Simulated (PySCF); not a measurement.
## Run report: C$_{3}$H$_{4}$, single-point calculation

The run: single-point calculation of C$_{3}$H$_{4}$, SMILES C#CC. Method and program: CCSD(T)/def2-SVPD, RHF (PySCF 2.14.0).

The geometry comes from this level: PBE0-D4/def2-TZVP.

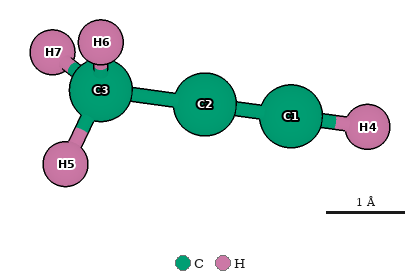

*The structure as given in the input (ball-and-stick view, seen at a tilt; atoms are numbered from 1 in the order of the input).*

## Results in brief

```tsv
quantity	value
outcome	converged
total energy	−116.241950 hartree
SCF energy	−115.783780 hartree
correlation energy	−0.458169 hartree
(T) correction	−0.017850 hartree
basis functions	92
T1 diagnostic	0.011
HOMO of the SCF reference	−10.54 eV
LUMO of the SCF reference	2.60 eV
hardware	1 thread of Arm Neoverse N1, 112 GiB of memory available, shared host
wall time	32 s
peak memory	0.48 GiB
```

## Input file (input.py)
```python
from pyscf import gto, scf, cc

molecule = gto.M(
    atom='''
C       -1.347190      -0.669570      -0.791960
C       -0.396330      -0.196990      -0.233110
C        0.752130       0.373790       0.442180
H       -2.190260      -1.088470      -1.287720
H        1.261230       1.096880      -0.199350
H        0.449670       0.887820       1.357540
H        1.470770      -0.403460       0.712420
''',
    charge=0,
    verbose=4,
    basis='def2-svpd',
    max_memory=1860,
    spin=0,
)

mf = scf.RHF(molecule)
mf.conv_tol = 1e-10
mf.kernel()
if not mf.converged:
    mf = mf.newton().run(mf.mo_coeff, mf.mo_occ)

mycc = cc.CCSD(mf, frozen=3)
mycc.kernel()
e_t = mycc.ccsd_t()
etot = mycc.e_tot + e_t
print('E = %.10f Eh' % etot)
```

Command:
```bash
OMP_NUM_THREADS=1 python input.py
```

## The program's output
```
PySCF version 2.14.0

[INPUT] num. atoms = 7
[INPUT] num. electrons = 22
[INPUT] charge = 0
[INPUT] spin (= nelec alpha-beta = 2S) = 0
[INPUT] symmetry False subgroup None
[INPUT] Mole.unit = angstrom
[INPUT] Symbol           X                Y                Z      unit          X                Y                Z       unit  Magmom
[INPUT]  1 C     -1.347190000000  -0.669570000000  -0.791960000000 AA   -2.545820137753  -1.265303921225  -1.496587501611 Bohr   0.0
[INPUT]  2 C     -0.396330000000  -0.196990000000  -0.233110000000 AA   -0.748955154949  -0.372257149278  -0.440514056897 Bohr   0.0
[INPUT]  3 C      0.752130000000   0.373790000000   0.442180000000 AA    1.421319710069   0.706360728101   0.835599097760 Bohr   0.0
[INPUT]  4 H     -2.190260000000  -1.088470000000  -1.287720000000 AA   -4.138991541590  -2.056910194805  -2.433438125125 Bohr   0.0
[INPUT]  5 H      1.261230000000   1.096880000000  -0.199350000000 AA    2.383379280085   2.072802791513  -0.376716902932 Bohr   0.0
[INPUT]  6 H      0.449670000000   0.887820000000   1.357540000000 AA    0.849753146433   1.677736647911   2.565378803142 Bohr   0.0
[INPUT]  7 H      1.470770000000  -0.403460000000   0.712420000000 AA    2.779352492227  -0.762428902217   1.346278685663 Bohr   0.0

nuclear repulsion = 58.9453438094766
number of shells = 40
number of NR pGTOs = 130
number of NR cGTOs = 92
basis = def2-svpd
ecp = {}

******** <class 'pyscf.scf.hf.RHF'> ********
method = RHF
initial guess = minao
damping factor = 0
level_shift factor = 0
DIIS = <class 'pyscf.scf.diis.CDIIS'>
diis_start_cycle = 1
diis_space = 8
diis_damp = 0
SCF conv_tol = 1e-10
SCF conv_tol_grad = None
SCF max_cycles = 50
direct_scf = True
direct_scf_tol = 1e-13
Set gradient conv threshold to 1e-05
Initial guess from minao.
init E= -116.184567760128
  HOMO = -0.285146264159158  LUMO = 0.0726571933125824  gap/eV = 9.73633
cycle= 1 E= -115.747236165068  delta_E= 0.437  |g|= 0.31  |ddm|= 4.35
  HOMO = -0.385025839633162  LUMO = 0.0906038751961082  gap/eV = 12.94254
cycle= 2 E= -115.779910110796  delta_E= -0.0327  |g|= 0.109  |ddm|= 1.15
  HOMO = -0.388849573165945  LUMO = 0.0960789011680463  gap/eV = 13.19558
cycle= 3 E= -115.782889675942  delta_E= -0.00298  |g|= 0.0552  |ddm|= 0.623
  HOMO = -0.387481002938709  LUMO = 0.0954807356031795  gap/eV = 13.14206
cycle= 4 E= -115.783736951886  delta_E= -0.000847  |g|= 0.0128  |ddm|= 0.164
  HOMO = -0.386999392994436  LUMO = 0.0955528807980928  gap/eV = 13.13092
cycle= 5 E= -115.783778401211  delta_E= -4.14e-05  |g|= 0.00184  |ddm|= 0.0556
  HOMO = -0.3872950524859  LUMO = 0.095547283008945  gap/eV = 13.13881
cycle= 6 E= -115.7837801842  delta_E= -1.78e-06  |g|= 0.000357  |ddm|= 0.0149
  HOMO = -0.387194320697853  LUMO = 0.0955516824068727  gap/eV = 13.13619
cycle= 7 E= -115.78378026761  delta_E= -8.34e-08  |g|= 8.99e-05  |ddm|= 0.00171
  HOMO = -0.387225951259025  LUMO = 0.0955487144814224  gap/eV = 13.13697
cycle= 8 E= -115.783780271179  delta_E= -3.57e-09  |g|= 1.86e-05  |ddm|= 0.000295
  HOMO = -0.387218670680819  LUMO = 0.0955489603358703  gap/eV = 13.13678
cycle= 9 E= -115.78378027137  delta_E= -1.9e-10  |g|= 3.77e-06  |ddm|= 0.000103
  HOMO = -0.387218378735658  LUMO = 0.0955489119793782  gap/eV = 13.13677
cycle= 10 E= -115.783780271379  delta_E= -9.52e-12  |g|= 5.17e-07  |ddm|= 1.5e-05
  HOMO = -0.387218364743463  LUMO = 0.0955489118640713  gap/eV = 13.13677
Extra cycle  E= -115.783780271381  delta_E= -1.36e-12  |g|= 1.85e-07  |ddm|= 2.13e-06
converged SCF energy = -115.783780271381

******** <class 'pyscf.cc.ccsd.CCSD'> ********
CC2 = 0
CCSD nocc = 8, nmo = 89
frozen orbitals 3
max_cycle = 50
direct = 0
conv_tol = 1e-07
conv_tol_normt = 1e-05
diis_space = 6
diis_start_cycle = 0
diis_start_energy_diff = 1e+09
Init t2, MP2 energy = -116.196485463912  E_corr(MP2) -0.412705192531572
Init E_corr(CCSD) = -0.412705192531587
cycle = 1  E_corr(CCSD) = -0.424840152406801  dE = -0.0121349599  norm(t1,t2) = 0.0509536
cycle = 2  E_corr(CCSD) = -0.436794099105164  dE = -0.0119539467  norm(t1,t2) = 0.0180128
cycle = 3  E_corr(CCSD) = -0.43889910513229  dE = -0.00210500603  norm(t1,t2) = 0.00770612
cycle = 4  E_corr(CCSD) = -0.440415881116604  dE = -0.00151677598  norm(t1,t2) = 0.00322317
cycle = 5  E_corr(CCSD) = -0.440346388865921  dE = 6.94922507e-05  norm(t1,t2) = 0.000873494
cycle = 6  E_corr(CCSD) = -0.440304925887122  dE = 4.14629788e-05  norm(t1,t2) = 0.000201709
cycle = 7  E_corr(CCSD) = -0.440316569555579  dE = -1.16436685e-05  norm(t1,t2) = 6.42914e-05
cycle = 8  E_corr(CCSD) = -0.440319491270971  dE = -2.92171539e-06  norm(t1,t2) = 1.62843e-05
cycle = 9  E_corr(CCSD) = -0.440318925925037  dE = 5.65345934e-07  norm(t1,t2) = 5.66971e-06
cycle = 10  E_corr(CCSD) = -0.440318934296393  dE = -8.37135589e-09  norm(t1,t2) = 1.55568e-06
```

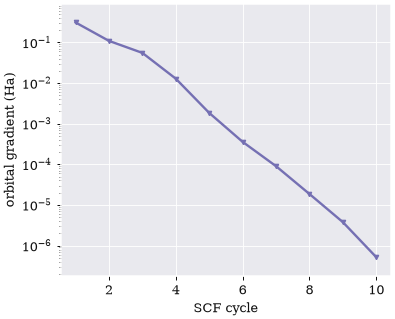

*Convergence of the self-consistent field: orbital gradient against the SCF cycle.*

The residual falls at every step.

```
CCSD converged
E(CCSD) = -116.224099205677  E_corr = -0.4403189342963928
CCSD(T) correction = -0.0178503998532885
E = -116.2419496055 Eh
```

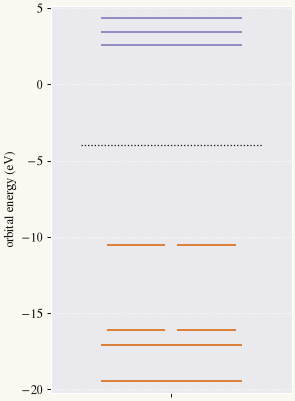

*Orbital energies near the frontier (SCF reference); the dotted line parts filled from empty levels, and levels within 0.02 eV of each other stand side by side.*

Highest filled −10.54 eV, lowest empty 2.60 eV, 13.14 eV apart.
